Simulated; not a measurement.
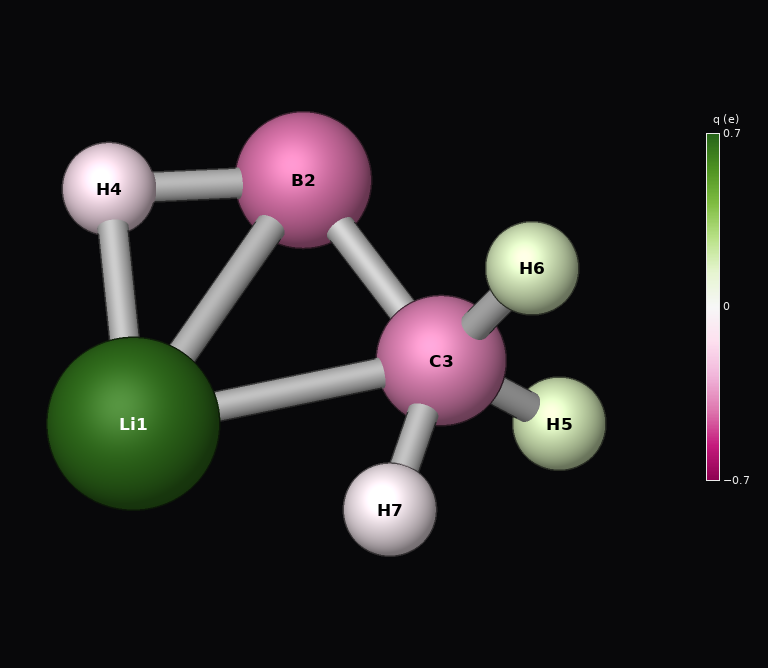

Atoms are coloured by their Mulliken charges. The geometry was computed by an optimisation with PBE0-D4/def2-TZVP. No frequency run is at hand to confirm it as a minimum. Level of theory: RKS PBE0-D4/def2-TZVP.

Give the Mulliken charges atom by atom.

```json
{"atom": "Li1", "value (e)": "0.66"}
{"atom": "B2", "value (e)": "−0.42"}
{"atom": "C3", "value (e)": "−0.39"}
{"atom": "H4", "value (e)": "−0.13"}
{"atom": "H5", "value (e)": "0.18"}
{"atom": "H6", "value (e)": "0.17"}
{"atom": "H7", "value (e)": "−0.06"}
```

Mulliken values depend strongly on the basis set and can even reverse the polarity of a bond.

Timing: the PBE0-D4/def2-TZVP run behind this (7 atoms in its input) took 12 s of wall time on 2 threads of Intel Xeon Platinum 8488C. The host was shared, and the program was a development build.
